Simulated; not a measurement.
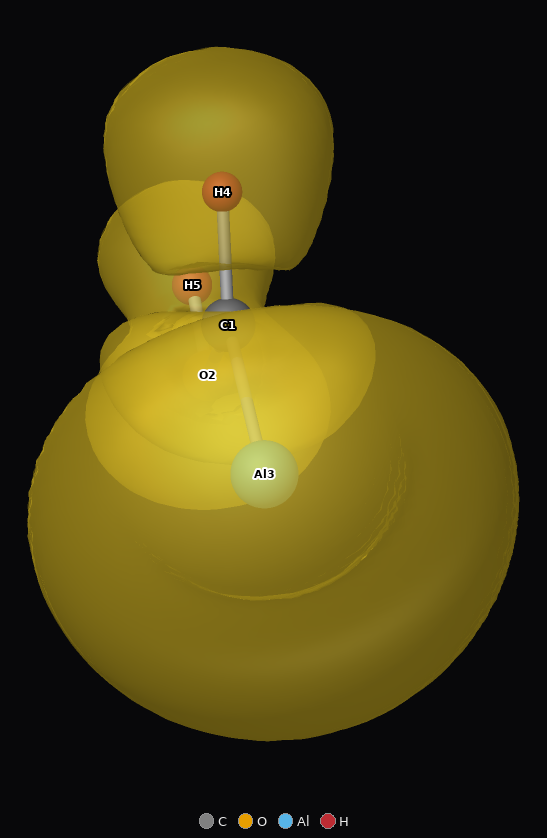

*CH2AlO (doublet). Isosurface of the ELF at 0.75 (yellow), seen at an oblique angle. Core shells and regions of very low density are left out.*

The calculation used UKS r2SCAN-D4/def2-SVP.

```yaml
atoms:
  - { symbol: C, position_ang: [-0.1652, -0.4233, 0.0491] }
  - { symbol: O, position_ang: [-1.2812, 0.2994, 0.3234] }
  - { symbol: Al, position_ang: [1.3061, 0.2336, -1.1188] }
  - { symbol: H, position_ang: [-0.1561, -1.4211, 0.5372] }
  - { symbol: H, position_ang: [-1.8779, -0.1896, 0.9075] }
```

**What do the ELF domains correspond to?**

The ELF exceeds this value in one region around a hydrogen nucleus, one lobe of the valence shell of C pointing towards Al (polar bonds), one lobe on Al, pointing away from the bonds (non-bonding electrons) and one joined region spread over several atoms (H, O), in which their bonds and any lone pairs are merged.

Values along some short contacts:
C–O (1.36 Å): the ELF peaks at about 0.90 between the atoms: a shared but strongly polarised pair. C–Al (1.99 Å): the ELF peaks at about 0.95 between the atoms: a polar covalent bond.

The r2SCAN-D4/def2-SVP relaxation behind this (5 atoms in its input) took 30 s of wall time on 2 threads of AMD EPYC 7B13 (Zen 3), with a peak memory of 0.2 GiB. The command was `dft run input.yaml --threads 2 --pin off --max-ram 3072MiB --backend cpu --events-out ev --progress --plain --runs-dir out`. The host was shared, and the program was a development build.
